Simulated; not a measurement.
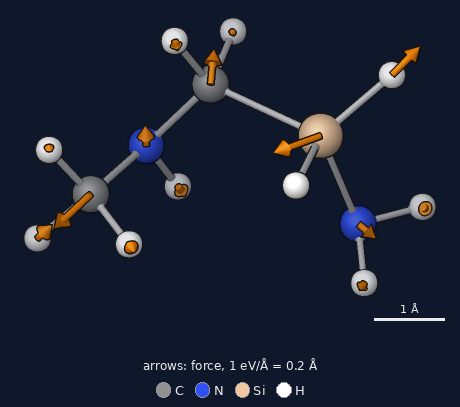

Starting geometry of C2H10N2Si with the computed forces as orange arrows. The picture is a ball-and-stick view, seen face on.

The run was meant to prepare an end point of a later path (inversion) calculation, from a guessed geometry; whether the relaxed structure still is that end point isn't judged here.

All numbers below come from RKS CAM-B3LYP/6-31G. Settings: no spin polarisation; force threshold 0.015 eV/Å; at most 40 steps.

Question: Is this structure relaxed? If not, where do the atoms go?

Answer: It isn't relaxed: the largest force vector, on C atoms, is 4.29 eV/Å. The final displacements have little in common with the starting forces (cosine between the two patterns 0.18). The energy falls by 25.2 kcal/mol in 12 accepted moves (13 points after the start). The largest force component goes from 3.7 to 0.013 eV/Å. The line search rejected the trial step at point 3 of the run, counted from 0. The largest move after the best rigid fit is that of an H atom, 0.55 Å. Largest moves by element: H 0.55 Å, N 0.28 Å, Si 0.19 Å, C 0.11 Å. Among the contacts that change: H–Si 1.369 → 1.509 Å, C–H 1.173 → 1.093 Å, C–Si 1.872 → 1.925 Å, N–Si 1.718 → 1.766 Å. Among the angles between lasting bonds that change: Si–N–H 106.4° → 123.6°, Si–N–H 109.9° → 121.9°, H–N–H 105.9° → 114.0°.

Time and hardware: the CAM-B3LYP/6-31G relaxation behind this (15 atoms in its input) took 3.1 min of wall time on one thread of AMD EPYC (Zen 3), with a peak memory of 0.21 GiB. Launch command: `dft run input.yaml --threads 1 --pin off --max-ram 2048MiB --backend cpu --events-out ev --progress --plain --runs-dir out`. The host was shared, so the time is rough. The program was a development build.
